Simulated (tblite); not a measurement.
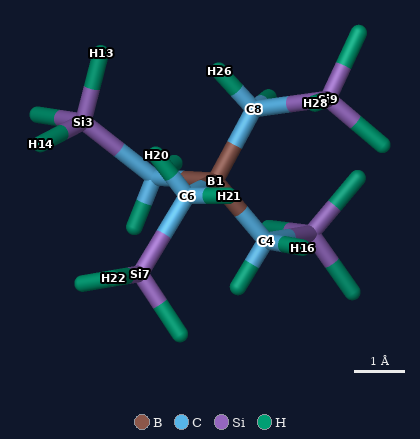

*The structure as given in the input (stick view, seen at a tilt; atoms are numbered from 1 in the order of the input).*

Bond lengths as drawn: B–C 1.66 Å, C–H 1.10 Å, C–Si 1.87 Å and H–Si 1.47 to 1.49 Å.

Frequency calculation of C4H20BSi4 (charge −1)

- system: C4H20BSi4, charge −1
- method: GFN2-xTB harmonic vibrations, gas phase (tblite 0.8.0)

**What the program printed**
```
mode    cm-1     km/mol
  1      18.1      0.08
  2      38.1      0.08
  3      54.0      0.01
  4      61.3      0.01
  5      86.6      0.01
  6      91.2      0.04
  7      94.9      0.01
  8     111.2      0.05
  9     113.7      0.04
 10     168.9      0.01
 11     184.0      0.09
 12     187.3      0.08
 13     230.2      0.00
 14     244.9      0.32
 15     317.1      0.27
 16     318.1      0.25
 17     382.2      0.02
 18     480.4      0.10
 19     488.9     25.07
 20     490.6     25.76
 21     501.9      1.37
 22     507.5     58.04
 23     533.0    110.33
 24     533.5    112.18
 25     561.2     25.05
 26     626.0      0.03
 27     685.6      8.14
 28     686.3      7.68
 29     701.8      0.20
 30     746.9      0.50
 31     791.4    161.29
 32     792.1    168.51
 33     797.7    349.19
 34     807.5      0.41
 35     831.2     61.69
 36     838.9    332.28
 37     839.8    279.98
 38     844.5    182.54
 39     845.7     57.95
 40     846.1    781.35
 41     847.2    267.59
 42     854.2    465.59
 43     854.5    497.61
 44     859.6    177.82
 45     862.6     38.00
 46     876.2      4.95
 47     919.7    268.24
 48     938.6    242.91
 49     939.5    240.03
 50    1055.0      0.12
 51    1065.8      7.79
 52    1066.5      7.12
 53    1094.7      0.02
 54    1163.1      9.07
 55    1165.2     95.27
 56    1171.7     36.40
 57    1173.6     34.47
 58    1481.1      0.46
 59    1483.0      1.10
 60    1484.8      2.55
 61    1485.6      2.04
 62    2028.1    631.68
 63    2030.0    886.64
 64    2030.3    729.04
 65    2032.1    178.99
 66    2124.0    564.05
 67    2127.3    591.50
 68    2132.8     81.72
 69    2136.5    427.61
 70    2160.9    332.49
 71    2162.8    326.00
 72    2167.0    321.21
 73    2168.9    297.42
 74    2883.5     35.29
 75    2884.9     79.54
 76    2885.4     44.17
 77    2891.8    235.36
 78    2907.2     15.54
 79    2909.6    148.43
 80    2910.1    162.18
 81    2912.7     23.85
```

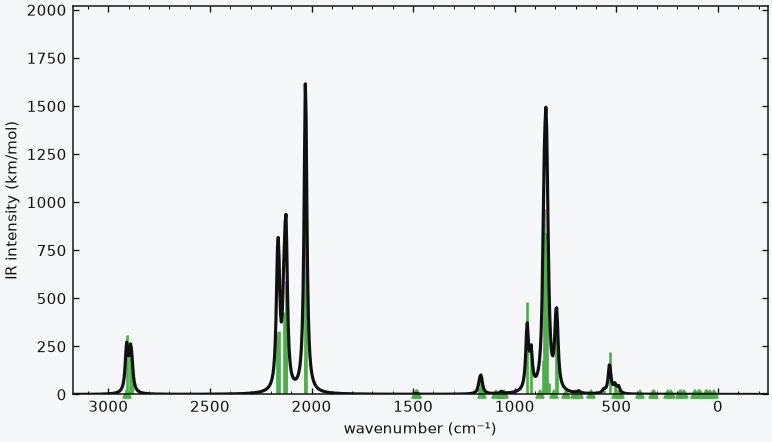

*Harmonic infrared spectrum, unscaled: sticks (degenerate modes added up, dark ones marked on the axis) with a Lorentzian envelope of 16 cm⁻¹ full width, scaled to the tallest stick.*

81 modes from 18 to 2913 cm⁻¹, none imaginary. The strongest line is at 2030 cm⁻¹ (1616 km/mol).

This output came from the following input.

**Input**
```
{"job": {"kind": "ir", "xc": "GFN2-xTB", "basis": "xTB"}, "charge": -1, "multiplicity": 1}
B      0.015711     0.001710    -0.012900
C      0.148694     0.718031    -1.503483
Si     0.726710     2.499237    -1.584662
C     -0.719438    -1.473993    -0.190411
Si     0.166580    -2.798512    -1.175835
C     -0.897492     0.935663     1.008159
Si    -2.666705     1.314859     0.519751
C      1.537101    -0.171166     0.625116
Si     1.724526    -1.023500     2.283295
H     -0.821053     0.664360    -2.013046
H      0.829021     0.116946    -2.118937
H      1.019577     2.942171    -2.974477
H      1.983172     2.786912    -0.866631
H     -0.251534     3.486891    -1.096437
H     -1.702240    -1.319227    -0.652881
H     -0.931321    -1.885863     0.803734
H      0.453865    -2.432369    -2.576025
H      1.444722    -3.255273    -0.603350
H     -0.634455    -4.045478    -1.303969
H     -0.382117     1.890239     1.169900
H     -0.927180     0.453339     1.992976
H     -3.332188     2.250639     1.465185
H     -2.839152     1.953430    -0.796004
H     -3.563256     0.141737     0.521077
H      2.161267    -0.712233    -0.096525
H      1.995534     0.821321     0.713782
H      1.212952    -2.402751     2.345602
H      1.102551    -0.307308     3.414052
H      3.146151    -1.149813     2.702942
```

The first line tells a small driver script what to run in tblite; the rest is the geometry in Å.

Launch command:
```bash
OMP_NUM_THREADS=1 python <driver script> task.json out
```

**Summary**

| quantity | value |
| --- | --- |
| outcome | converged |
| hardware | 1 CPU thread, shared host |
| wall time | 2.4 s |
| peak memory | 0.18 GiB |

Hardware: one thread of Arm Neoverse V2. The machine was shared with other jobs.
